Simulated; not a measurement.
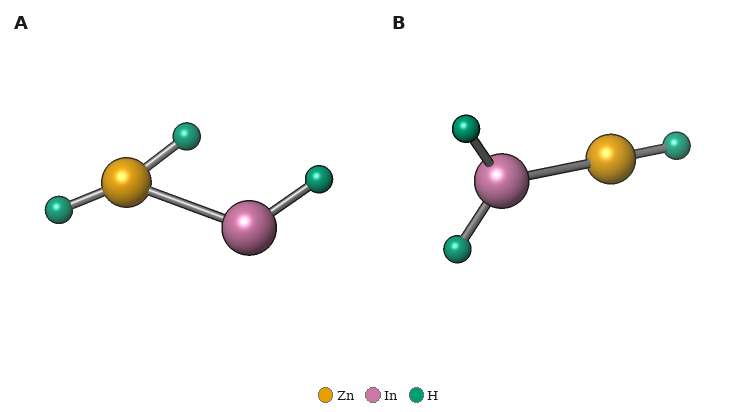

2 stationary structures of one formula. Geometries: PBE0-D4/def2-TZVP. Electronic energies: B3LYP-D4/def2-TZVPP, without zero-point energy. No frequency run is at hand to confirm each as a minimum.

### Which is lowest in energy, and by how much?

B is lowest; A lies 3.6 kcal/mol above it.

Give E(B) − E(A) in kcal/mol at these levels too: PBE-D4/def2-TZVPP; B3LYP-D4/def2-TZVPP; r2SCAN-D4/def2-TZVPP; RHF-CCSD(T) (frozen core) with 3s3p of Cu, Zn/def2-TZVPP; ωB97M-V/def2-TZVPP; PBE0-D4/def2-TZVP; PBE0-D4/def2-TZVPP.

| level | E(B) − E(A) (kcal/mol) |
| --- | --- |
| PBE-D4/def2-TZVPP | −3.2 |
| B3LYP-D4/def2-TZVPP | −3.6 |
| r2SCAN-D4/def2-TZVPP | −4.6 |
| RHF-CCSD(T) (frozen core) with 3s3p of Cu, Zn/def2-TZVPP | −6.7 |
| ωB97M-V/def2-TZVPP | −7.7 |
| PBE0-D4/def2-TZVP | −6.4 |
| PBE0-D4/def2-TZVPP | −6.1 |

Time and hardware: 14 timed runs behind this (inputs of 5 atoms) took 1.1 to 23 s of wall time each (median 2.4 s), on 2 threads of Intel Xeon Platinum 8488C. The hosts were shared, so the times are rough. The program was a development build.
